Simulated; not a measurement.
## Dielectric response of SrGeO3 (001), SrO faces films

How well do thin perovskite SrGeO3 (001), SrO faces films screen a perpendicular field?

Method: plane-wave DFT, PBE, built-in PAW, in the first sound run; inputs show where later runs differ.

**1. The structure**

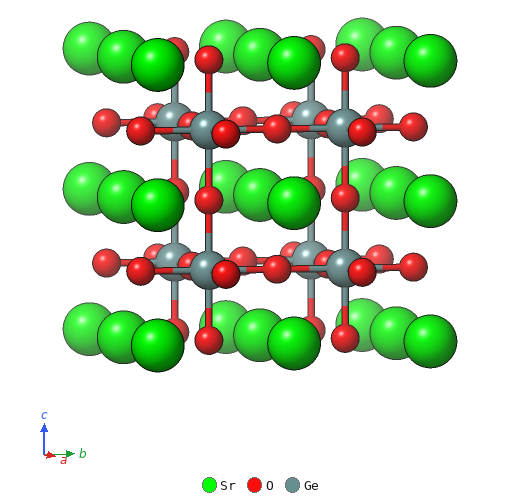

The starting structure, seen from the side, with the c axis up (strontium green, oxygen red, germanium teal). 2×2×1 cells are drawn. Some periodic images of atoms are drawn too.

The cell holds 12 atoms: 3 Sr, 7 O and 2 Ge. Its edges and angles: a = 3.800 Å, b = 3.800 Å, c = 25.600 Å, α = 90.0°, β = 90.0°, γ = 90.0°. It derives from SrGeO3 (perovskite SrGeO3). Vacuum lies along c.

**2. Relaxation, 12 atoms, units 2**

The structure is relaxed first, because levels and dipoles at a surface follow the positions of the outer atoms.

Input file input.yaml:

```yaml
crystal:
  lattice:
    - [3.8, 0.0, 0.0]
    - [0.0, 3.8, 0.0]
    - [0.0, 0.0, 25.6]
  atoms:
    - { symbol: Sr, position: [0.0, 0.0, 0.3515625] }
    - { symbol: O, position: [0.5, 0.5, 0.3515625] }
    - { symbol: Ge, position: [0.5, 0.5, 0.42578125] }
    - { symbol: O, position: [0.0, 0.5, 0.42578125] }
    - { symbol: O, position: [0.5, 0.0, 0.42578125] }
    - { symbol: Sr, position: [0.0, 0.0, 0.5] }
    - { symbol: O, position: [0.5, 0.5, 0.5] }
    - { symbol: Ge, position: [0.5, 0.5, 0.57421875] }
    - { symbol: O, position: [0.0, 0.5, 0.57421875] }
    - { symbol: O, position: [0.5, 0.0, 0.57421875] }
    - { symbol: Sr, position: [0.0, 0.0, 0.6484375] }
    - { symbol: O, position: [0.5, 0.5, 0.6484375] }
kpoints:
  mp_grid: { grid: [10, 10, 1] }
hamiltonian:
  xc: pbe
scf:
  occupations: { method: fermi_dirac, width: 0.03 }
  convergence: { dr2_threshold: 1.0e-09 }
efield:
  axis: 3
  dipole_correction: true
  ramp_position: 0.97
  ramp_width: 0.06
relax:
  f_tol: 0.003
  max_steps: 100
output:
  eigenvalues: true
  write_potential: true
  write_density: true
  volumetric_format: npy
```

The run is started by

```sh
> dft run input.yaml --threads 4 --pin off --max-ram 12288MiB --backend cpu --events-out ev --progress --plain --runs-dir out
```

Numbers of over 12 decimals in the logs are rounded to 6 here.

Log:

```text
Engine: dft, aarch64-unknown-linux-gnu
Pseudopotentials: kind: paw
Pseudopotential: Sr, paw, valence charge 10, recommended cutoff 420 eV (normal), Sr.paw
Pseudopotential: O, paw, valence charge 6, recommended cutoff 420 eV (normal), O.paw
Pseudopotential: Ge, paw, valence charge 14, recommended cutoff 420 eV (normal), Ge.paw
Functional definition: PBE
  parameter kappa = 0.804
  parameter beta = 0.066725
  exchange = pbe_x(kappa = kappa, mu = beta*pi^2/3)
  correlation = pbe_c(beta = beta)
Crystal: 12 atoms, lattice volume = 369.664 Å³
Basis set: ecut = 420 eV, 7229 PW (Γ), exchange–correlation on 54×54×360 points (8 copies of the dense FFT grid, shifted against one another)
Bands: 62, of which v1, the nominal top of the filled ones, is band 50 counted from 1 (49 counted from 0)
Symmetry: 8 space group operations
k-points: 21 of 100
Non-local potential: Sr, projectors of the file, l = 0: 3, l = 1: 2, l = 2: 2
Non-local potential: O, projectors of the file, l = 0: 2, l = 1: 2, l = 2: 1
Non-local potential: Ge, projectors of the file, l = 0: 2, l = 1: 2, l = 2: 3, l = 3: 1
PAW form: soft (Blöchl's): semilocal exchange-correlation on the pseudo side does not see the compensation charge
PAW one-centre angular grid: Sr, 110 points (default); XC on 64 Gauss nodes
PAW one-centre angular grid: O, 110 points (default); XC on 64 Gauss nodes
PAW one-centre angular grid: Ge, 590 points (default); XC on 64 Gauss nodes
Initial density: superposition of atomic densities (neutral atoms: chi_scale 0, normalization atom), corrected by the library's trained network
Initial wavefunctions: pseudopotential atomic-orbital guess
Functional: x = pbe(κ = 0.804, μ = 0.219515), c = pbe(β = 0.066725)
SCF iter   1: F=—  HF=-23203.808024 eV  |F-HF|=—  |Δ(HF+E_count)|=         —  Δρ=1.14e-3  dr2=8.98e-3  ethr=1.77e-3  p=-0.000 e·Å  D=-6.89e-14 V/Å  ΔV_dip=0.00 eV  dr2_dipole=9.09e-9  V_vac-E_F(+/−)=2.31/2.31 eV  ⟨swp⟩=9.9  Hψ=6866  notcnv=0  defer=19
efield: sawtooth ramp at fractional position 0.9700 (set: `efield.ramp_position`, or a place that a band, a saddle search or an elastic batch's reference lends), width 0.0600; the density the first Hamiltonian is built on has a dipole p = -0.000 e·Å; the dipole correction subtracts the counter field D = -6.89e-14 V/Å, which shifts the + side's vacuum level by +0.00 eV against the − side's; the planar-averaged density in the ramp window peaks in size at 7.4e-6 e/Å³
preconditioner: auto → Resta (q_TF=auto, 2.194 Å⁻¹)  ε∞=2.2  [insulator: Δε(μ)=1.442 eV  Ē_g=16.905 eV  σ=0.030 eV  W_gap=1.00  n_scr=60 (ndim 8)  ℏωp=18.7 eV  f_vac=0.587  D(μ)=0.00/eV (n_scr^D=0)  ε∞_Penn≈2.2  vacuum switching on, ρ_ref=2.1e-2 e/Å³]
SCF iter   2: F=—  HF=-23203.813391 eV  |F-HF|=—  |Δ(HF+E_count)|=   5.37e-3  Δρ=7.60e-4  dr2=2.36e-3  ethr=8.98e-6  p=0.000 e·Å  D=2.22e-5 V/Å  ΔV_dip=-0.00 eV  dr2_dipole=9.82e-9  V_vac-E_F(+/−)=2.11/2.11 eV  ⟨swp⟩=3.0  Hψ=3059  notcnv=0  defer=146
SCF iter   3: F=—  HF=-23203.813999 eV  |F-HF|=—  |Δ(HF+E_count)|=   6.07e-4  Δρ=3.44e-4  dr2=4.37e-4  ethr=2.36e-6  p=0.000 e·Å  D=2.51e-6 V/Å  ΔV_dip=-0.00 eV  dr2_dipole=5.29e-11  V_vac-E_F(+/−)=2.08/2.08 eV  ⟨swp⟩=2.0  Hψ=1706  notcnv=0  defer=146
SCF iter   4: F=—  HF=-23203.814442 eV  |F-HF|=—  |Δ(HF+E_count)|=   4.43e-4  Δρ=2.55e-4  dr2=2.37e-4  ethr=4.37e-7  p=-0.000 e·Å  D=-3.92e-6 V/Å  ΔV_dip=0.00 eV  dr2_dipole=3.96e-10  V_vac-E_F(+/−)=2.03/2.03 eV  ⟨swp⟩=2.0  Hψ=2001  notcnv=0  defer=146
SCF iter   5: F=—  HF=-23203.814442 eV  |F-HF|=—  |Δ(HF+E_count)|=   3.43e-7  Δρ=4.93e-5  dr2=1.73e-5  ethr=2.37e-7  p=-0.000 e·Å  D=-2.47e-6 V/Å  ΔV_dip=0.00 eV  dr2_dipole=1.40e-10  V_vac-E_F(+/−)=2.01/2.01 eV  ⟨swp⟩=2.0  Hψ=1746  notcnv=0  defer=146
SCF iter   6: F=—  HF=-23203.814357 eV  |F-HF|=—  |Δ(HF+E_count)|=   8.53e-5  Δρ=2.35e-5  dr2=2.17e-6  ethr=1.73e-8  p=-0.000 e·Å  D=-5.25e-7 V/Å  ΔV_dip=0.00 eV  dr2_dipole=5.60e-12  V_vac-E_F(+/−)=2.00/2.00 eV  ⟨swp⟩=2.0  Hψ=1768  notcnv=0  defer=146
SCF iter   7: F=—  HF=-23203.813901 eV  |F-HF|=—  |Δ(HF+E_count)|=   4.56e-4  Δρ=6.27e-6  dr2=1.20e-7  ethr=2.17e-9  p=-0.000 e·Å  D=-6.99e-8 V/Å  ΔV_dip=0.00 eV  dr2_dipole=2.22e-14  V_vac-E_F(+/−)=2.00/2.00 eV  ⟨swp⟩=2.0  Hψ=1957  notcnv=0  defer=146
SCF iter   8: F=—  HF=-23203.813901 eV  |F-HF|=—  |Δ(HF+E_count)|=   2.13e-7  Δρ=2.64e-6  dr2=2.27e-8  ethr=1.20e-10  p=0.000 e·Å  D=1.41e-7 V/Å  ΔV_dip=-0.00 eV  dr2_dipole=2.52e-13  V_vac-E_F(+/−)=2.00/2.00 eV  ⟨swp⟩=2.0  Hψ=1910  notcnv=0  defer=146
SCF iter   9: F=—  HF=-23203.813901 eV  |F-HF|=—  |Δ(HF+E_count)|=   1.95e-9  Δρ=1.15e-6  dr2=4.14e-9  ethr=2.27e-11  p=0.000 e·Å  D=3.15e-8 V/Å  ΔV_dip=-0.00 eV  dr2_dipole=9.57e-14  V_vac-E_F(+/−)=2.00/2.00 eV  ⟨swp⟩=2.0  Hψ=1922  notcnv=0  defer=146
SCF iter  10: F=-23203.813901 eV  HF=-23203.813901 eV  |F-HF|=7.28e-11  |Δ(HF+E_count)|=  5.60e-10  Δρ=2.80e-7  dr2=1.81e-10  ethr=1.00e-12  p=-0.000 e·Å  D=-3.52e-8 V/Å  ΔV_dip=0.00 eV  dr2_dipole=3.32e-14  V_vac-E_F(+/−)=2.00/2.00 eV  ⟨swp⟩=20.0  Hψ=10940  notcnv=0
SCF 1 converged in 10 iterations: F = -23203.813901 eV  dr2 = 1.81e-10
  greatest PAW one-centre occupation: 0.999 electrons in one spin orbital (limit 2), on the Ge atom at site 7 (counted from 0), in its partial waves of l = 2
relax step   1: F+E_penalty+E_count = -23203.81390112 eV  Δ(F+E_penalty+E_count) = +0.000e0 eV  max|allowed force component| = 1.047e0 eV/Å  Δτ_max = 0.0000 Å  (10 SCF iters, accepted)
Initial density: handed on by an earlier stage of this run
Initial wavefunctions: those handed on with the density
iter 1 solved again at ethr=3.45e-4 eV; its pass at ethr=3.10e-3 eV (dr2=3.45e-1 eV) is discarded
SCF iter   1: F=—  HF=-23203.921907 eV  |F-HF|=—  |Δ(HF+E_count)|=         —  Δρ=6.32e-3  dr2=3.61e-1  ethr=3.45e-4  p=-0.000 e·Å  D=-3.52e-8 V/Å  ΔV_dip=0.00 eV  dr2_dipole=2.91e-13  V_vac-E_F(+/−)=2.03/2.03 eV  ⟨swp⟩=1.5  Hψ=5097  notcnv=0  defer=129
efield: sawtooth ramp at fractional position 0.9700 (set: `efield.ramp_position`, or a place that a band, a saddle search or an elastic batch's reference lends), width 0.0600; the density the first Hamiltonian is built on has a dipole p = -0.000 e·Å; the dipole correction subtracts the counter field D = -3.52e-8 V/Å, which shifts the + side's vacuum level by +0.00 eV against the − side's; the planar-averaged density in the ramp window peaks in size at 1.0e-5 e/Å³
[...]
relax step   3: F+E_penalty+E_count = -23203.99458612 eV  Δ(F+E_penalty+E_count) = -1.353e-1 eV  max|allowed force component| = 4.617e-1 eV/Å  Δτ_max = 0.0935 Å  (11 SCF iters, accepted)
[...]
relax step   4: F+E_penalty+E_count = -23204.01384489 eV  Δ(F+E_penalty+E_count) = -1.926e-2 eV  max|allowed force component| = 6.565e-2 eV/Å  Δτ_max = 0.0371 Å  (12 SCF iters, accepted)
[...]
relax step   5: F+E_penalty+E_count = -23204.01560967 eV  Δ(F+E_penalty+E_count) = -1.765e-3 eV  max|allowed force component| = 4.702e-2 eV/Å  Δτ_max = 0.0137 Å  (10 SCF iters, accepted)
SCF iter   1: F=—  HF=-23204.016319 eV  |F-HF|=—  |Δ(HF+E_count)|=         —  Δρ=2.01e-4  dr2=1.93e-4  ethr=3.08e-6  p=-0.000 e·Å  D=-5.91e-8 V/Å  ΔV_dip=0.00 eV  dr2_dipole=1.21e-13  V_vac-E_F(+/−)=2.77/2.77 eV  ⟨swp⟩=2.6  Hψ=2604  notcnv=0  defer=126
efield: sawtooth ramp at fractional position 0.9700 (set: `efield.ramp_position`, or a place that a band, a saddle search or an elastic batch's reference lends), width 0.0600; the density the first Hamiltonian is built on has a dipole p = -0.000 e·Å; the dipole correction subtracts the counter field D = -5.91e-8 V/Å, which shifts the + side's vacuum level by +0.00 eV against the − side's; the planar-averaged density in the ramp window peaks in size at 7.4e-6 e/Å³
preconditioner: auto → Resta (q_TF=auto, 2.194 Å⁻¹)  ε∞=2.2  [insulator: Δε(μ)=1.654 eV  Ē_g=17.350 eV  σ=0.030 eV  W_gap=1.00  n_scr=60 (ndim 8)  ℏωp=18.7 eV  f_vac=0.585  D(μ)=0.00/eV (n_scr^D=0)  ε∞_Penn≈2.2  vacuum switching on, ρ_ref=2.2e-2 e/Å³]
SCF iter   2: F=—  HF=-23204.016279 eV  |F-HF|=—  |Δ(HF+E_count)|=   3.95e-5  Δρ=1.27e-4  dr2=2.64e-5  ethr=1.93e-7  p=0.000 e·Å  D=1.98e-8 V/Å  ΔV_dip=-0.00 eV  dr2_dipole=9.69e-15  V_vac-E_F(+/−)=2.75/2.75 eV  ⟨swp⟩=2.0  Hψ=1885  notcnv=0  defer=125
SCF iter   3: F=—  HF=-23204.016275 eV  |F-HF|=—  |Δ(HF+E_count)|=   4.63e-6  Δρ=5.31e-5  dr2=7.59e-6  ethr=2.64e-8  p=-0.000 e·Å  D=-9.05e-9 V/Å  ΔV_dip=0.00 eV  dr2_dipole=2.24e-15  V_vac-E_F(+/−)=2.75/2.75 eV  ⟨swp⟩=2.0  Hψ=1884  notcnv=0  defer=125
SCF iter   4: F=—  HF=-23204.015817 eV  |F-HF|=—  |Δ(HF+E_count)|=   4.57e-4  Δρ=2.68e-5  dr2=1.98e-6  ethr=7.59e-9  p=-0.000 e·Å  D=-7.35e-9 V/Å  ΔV_dip=0.00 eV  dr2_dipole=1.30e-14  V_vac-E_F(+/−)=2.74/2.74 eV  ⟨swp⟩=2.0  Hψ=1880  notcnv=0  defer=125
SCF iter   5: F=—  HF=-23204.015817 eV  |F-HF|=—  |Δ(HF+E_count)|=   2.46e-7  Δρ=5.59e-6  dr2=7.28e-8  ethr=1.98e-9  p=-0.000 e·Å  D=-2.69e-8 V/Å  ΔV_dip=0.00 eV  dr2_dipole=1.23e-17  V_vac-E_F(+/−)=2.74/2.74 eV  ⟨swp⟩=2.0  Hψ=1880  notcnv=0  defer=125
SCF iter   6: F=—  HF=-23204.015817 eV  |F-HF|=—  |Δ(HF+E_count)|=   3.52e-8  Δρ=2.66e-6  dr2=2.08e-8  ethr=7.28e-11  p=-0.000 e·Å  D=-2.69e-8 V/Å  ΔV_dip=0.00 eV  dr2_dipole=1.01e-14  V_vac-E_F(+/−)=2.74/2.74 eV  ⟨swp⟩=2.7  Hψ=1944  notcnv=0  defer=125
SCF iter   7: F=—  HF=-23204.015817 eV  |F-HF|=—  |Δ(HF+E_count)|=   5.54e-9  Δρ=9.37e-7  dr2=1.88e-9  ethr=2.08e-11  p=-0.000 e·Å  D=-3.26e-9 V/Å  ΔV_dip=0.00 eV  dr2_dipole=6.97e-17  V_vac-E_F(+/−)=2.74/2.74 eV  ⟨swp⟩=2.0  Hψ=1869  notcnv=0  defer=125
iter 8 did not close the SCF: its close was put off until two iterations running show no level that it waits for move by more than its bar (scf_convergence_deferred on its scf_iter line)
SCF iter   8: F=-23204.015817 eV  HF=-23204.015817 eV  |F-HF|=3.13e-10  |Δ(HF+E_count)|=  3.27e-10  Δρ=3.31e-7  dr2=1.91e-10  ethr=1.00e-12  p=0.000 e·Å  D=3.49e-10 V/Å  ΔV_dip=-0.00 eV  dr2_dipole=3.16e-16  V_vac-E_F(+/−)=2.74/2.74 eV  ⟨swp⟩=17.1  Hψ=9766  notcnv=0
SCF iter   9: F=-23204.015817 eV  HF=-23204.015817 eV  |F-HF|=2.15e-10  |Δ(HF+E_count)|=  2.07e-10  Δρ=9.53e-8  dr2=1.72e-11  ethr=1.00e-12  p=-0.000 e·Å  D=-7.03e-9 V/Å  ΔV_dip=0.00 eV  dr2_dipole=2.97e-16  V_vac-E_F(+/−)=2.74/2.74 eV  ⟨swp⟩=8.0  Hψ=7575  notcnv=0
SCF 6 converged in 9 iterations: F = -23204.015817 eV  dr2 = 1.72e-11
relax step   6: F+E_penalty+E_count = -23204.01581712 eV  Δ(F+E_penalty+E_count) = -2.074e-4 eV  max|allowed force component| = 1.843e-3 eV/Å  Δτ_max = 0.0037 Å  (9 SCF iters, accepted)
WARN: The output density's exchange-correlation potential varies sharply where the density is thin. Do not read a vacuum level from v_tot or v_xc, or from such a field of the output density. On a cell that repeats whose density bears no net charge and no dipole along the vacuum's axis use v_es (v_loc + v_h of the components); under efield.dipole_correction with no amplitude use v_es + v_field, which holds any externa [...]
SCF converged after 9 iterations
Free energy (F): -23204.015817 eV
Harris-Foulkes:  -23204.015817 eV  (|F-HF|=2.15e-10)
Internal energy: -23204.015817 eV  (E = F + TS)
E sigma→0 (E₀):  -23204.015817 eV
Fermi energy:    2.606867 eV
Dipole field:    D = 0.000000 V/Å  (p = 0.000000 e·Å, saw-weighted, corrected)
Work function:   Φ+ = 2.7438 eV   Φ− = 2.7438 eV
Levels:          The Fermi level and band energies are counted from a zero that moves with the ramp; work functions are not
--- Per-component energies (eV) ---
  E_band       = -1105.066209
  E_kinetic    = 2200.858572
  E_local      = -120532.187584  (includes V_loc(G=0)·N_el)
  E_nonlocal   = 1793.167673
  E_hartree    = 58869.513021
  E_xc         = -1193.778969
  E_vxc        = -1283.869942  (∫ρ·V_xc dr)
  E_paw        = -13245.207488  (= ΣΔE_a)
  E_vpaw       = -1022.078899  (= ΣTr[D̂ρ^β])
  E_aug_tail   = 0.018158  (compensation charges beyond the density's cutoff)
  E_efield     = 0.000000  (sawtooth field / dipole correction)
  E_vefield    = 0.000000  (∫n·V_field dr)
  E_ewald      = 48903.600801
  E_smearing   = -0.000000  (= −TS)
  E_closure    = 0.000000  (closes the sum)
  Σ components = -23204.015817   (vs F -23204.015817, Δ=0.00e0)
--- Forces (eV/Å), atoms counted from 1 ---
  atom   1  Sr     0.00000000    -0.00000000     0.00012873
  atom   2  O     -0.00000000    -0.00000000    -0.00170929
  atom   3  Ge     0.00000000     0.00000000     0.00184329
  atom   4  O     -0.00000000     0.00000000    -0.00031611
  atom   5  O      0.00000000     0.00000000    -0.00031611
  atom   6  Sr     0.00000000     0.00000000     0.00000006
  atom   7  O     -0.00000000     0.00000000    -0.00000003
  atom   8  Ge    -0.00000000    -0.00000000    -0.00184321
  atom   9  O      0.00000000    -0.00000000     0.00031610
  atom  10  O     -0.00000000    -0.00000000     0.00031610
  atom  11  Sr    -0.00000000     0.00000000    -0.00012861
  atom  12  O      0.00000000    -0.00000000     0.00170905
  max |Σ_I F_I| component: 1.83e-8 eV/Å
--- Band table (eV; the first three rows and the last of 21) ---
  k-point 0: bands = [... 46 lower, 1.2656, 1.2656, 1.3849, 1.3849, 3.3816, 4.3594, 4.7240, 5.5864, ... 8 higher]
  k-point 1: bands = [... 46 lower, 1.1952, 1.2009, 1.3301, 1.3683, 3.6602, 4.4725, 4.8125, 5.6853, ... 8 higher]
  k-point 2: bands = [... 46 lower, 1.0352, 1.1883, 1.3735, 1.4191, 4.3497, 4.7961, 5.0919, 5.9819, ... 8 higher]
  k-point 20: bands = [... 46 lower, 1.6636, 1.6978, 1.6978, 1.6998, 7.3862, 7.3862, 7.6624, 7.6624, ... 8 higher]
--- Relaxed structure (6 steps of the walk, 6 accepted, 0 SCFs on fresh bases) ---
  F+E_penalty+E_count = -23204.01581712 eV   max|allowed force component| = 1.843e-3 eV/Å
  atoms:
    - { symbol: Sr, position: [2.9013861193990173e-18, 0, 0.353779] }
    - { symbol: O, position: [0.500000, 0.500000, 0.347960] }
    - { symbol: Ge, position: [0.500000, 0.500000, 0.422672] }
    - { symbol: O, position: [-2.3313999960559653e-18, 0.500000, 0.424000] }
    - { symbol: O, position: [0.500000, 0, 0.424000] }
    - { symbol: Sr, position: [0, 0, 0.500000] }
    - { symbol: O, position: [0.500000, 0.500000, 0.500000] }
    - { symbol: Ge, position: [0.500000, 0.500000, 0.577328] }
    - { symbol: O, position: [2.3313998130158233e-18, 0.500000, 0.576000] }
    - { symbol: O, position: [0.500000, 0, 0.576000] }
    - { symbol: Sr, position: [-2.901386497720092e-18, 0, 0.646221] }
    - { symbol: O, position: [0.500000, 0.500000, 0.652040] }
```

Run time: 2 min. Hardware: 4 threads of Arm Neoverse V1, shared host; peak memory 0.98 GiB.

Step by step:

```csv
step,energy less that of the first step (eV),largest force component (eV/Å)
1,0.0000,1.0471
2,-0.0454,1.1905
3,-0.1807,0.4617
4,-0.1999,0.0656
5,-0.2017,0.0470
6,-0.2019,0.0018
```

Forces are held to the 8 operations that the run works with; a distortion that breaks them can't arise in this run.

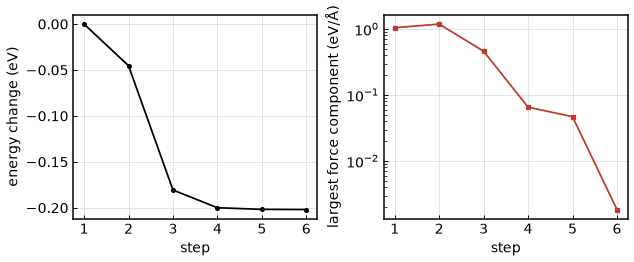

Energy and largest force along the relaxation.

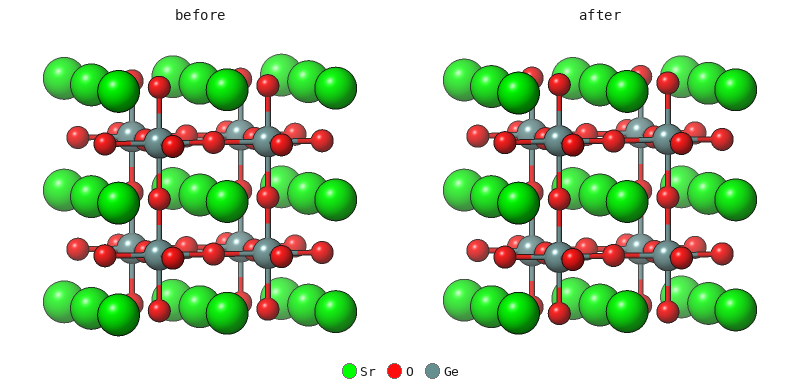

Before and after, at one scale.

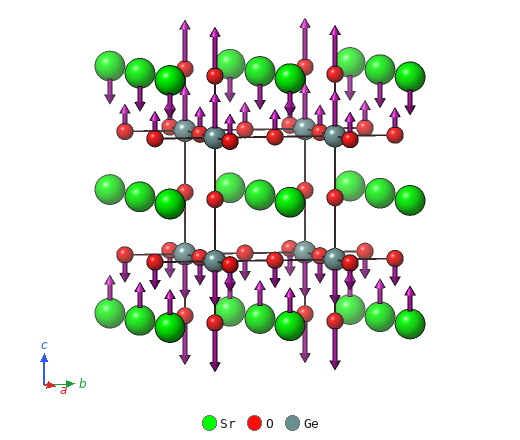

Displacements in the relaxation, exaggerated; the longest in the cell stands for 0.09 Å. 2×2×1 cells are drawn. Some periodic images of atoms are drawn too.

The atoms that moved most (Å):

```csv
atom,dx,dy,dz,length
O12,0.000,0.000,0.092,0.092
O2,0.000,0.000,-0.092,0.092
Ge8,0.000,0.000,0.080,0.080
Ge3,0.000,0.000,-0.080,0.080
Sr11,0.000,0.000,-0.057,0.057
Sr1,0.000,0.000,0.057,0.057
O4,0.000,0.000,-0.046,0.046
O5,0.000,0.000,-0.046,0.046
```

This step gave:

| Property | Result |
| --- | --- |
| gap on the k-mesh | 1.649 eV |
| dipole along the normal | 2.05e-8 e·Å |
| ionisation energy, upper face | 3.618 eV |
| electron affinity, upper face | 1.969 eV |

Running mean over 3.8 Å of the planar mean; the ramp of the sawtooth is left out. Electron's electrostatic potential energy less the Fermi level against z:

```csv
z (Å),electron's electrostatic potential energy less the Fermi level (eV)
3,2.74
4,2.74
5,2.74
6,2.63
7,0.440
8,-3.03
9,-5.69
10,-7.65
11,-7.74
12,-7.42
13,-7.03
14,-7.60
15,-7.73
16,-7.40
17,-4.17
18,-2.28
19,1.99
20,2.71
21,2.74
22,2.74
```

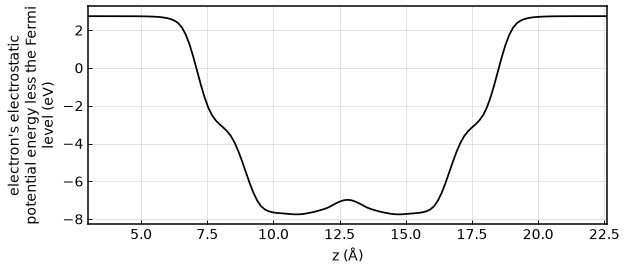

Electron's electrostatic potential energy less the Fermi level against z.

The relaxation took 6 steps and lowered the energy by 0.20 eV; the largest force on the free atoms ends at 0.0018 eV/Å.

The gap is 1.65 eV, with the valence edge 3.62 eV and the conduction edge 1.97 eV under the upper vacuum level.

[end of part 1 of 4]

[Logs are printed without paths, hosts, clocks, repeated set-up lines and the standing remarks that a program may print on its own settings, such as how far it seeks lower states.]

[Hosts, paths, dates, database ids (printed as entryN), source tags and the programs' standing remarks are cut or masked in the printed files.]

[Maps of the electrostatic potential energy from the program leave out the sawtooth potential of an applied field or a dipole correction, so their vacuum need not be flat; planar profiles and work functions include it.]
